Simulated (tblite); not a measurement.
Frequency calculation, with input and output: CF2

The run: frequency calculation of CF2. Method and program: GFN2-xTB harmonic vibrations, gas phase (tblite 0.8.0).

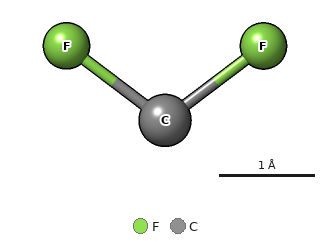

**Figure 1.** The structure as given in the input (ball-and-stick view, seen on its broad side). Bond lengths as drawn: C–F 1.30 Å.

Input
```
{"job": {"kind": "ir", "xc": "GFN2-xTB", "basis": "xTB"}, "charge": 0, "multiplicity": 1}
F      0.136885     2.374631    -0.972300
C     -0.283456     1.216609    -0.552007
F     -1.580225     1.255502    -0.659294
```

The first line tells a small driver script what to run in tblite; the rest is the geometry in Å.

Hardware: 1 CPU thread, shared host.

Launched with:
```bash
OMP_NUM_THREADS=1 python <driver script> task.json out
```

Log
```
mode    cm-1     km/mol
  1     587.8      7.82
  2    1132.7    405.65
  3    1294.0     21.90
ZPE 18.031  H(298)-E 28.472  G(298)-E -43.473 kJ/mol  S 241.30 J/(mol K)
```

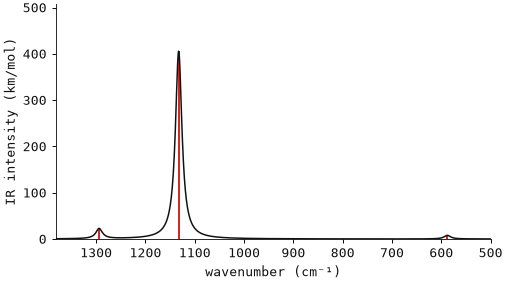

**Figure 2.** Harmonic infrared spectrum, unscaled: sticks (degenerate modes added up, dark ones marked on the axis) with a Lorentzian envelope of 16 cm⁻¹ full width, scaled to the tallest stick. 3 modes from 588 to 1294 cm⁻¹, none imaginary. The strongest line is at 1133 cm⁻¹ (406 km/mol). All modes, in cm⁻¹ (km/mol): 588 (7.8), 1133 (406), 1294 (22).

Key numbers

```csv
quantity,value
outcome,converged
total energy,−312.5372 eV
zero-point energy,4.3090 kcal/mol
peak memory,0.46 GiB
```

Timing: a run of the GFN2-xTB harmonic vibrations calculation behind this (3 atoms in its input) took 0.05 s of wall time on one thread of Arm Neoverse V2. The machine was shared with other jobs, which can slow a run.
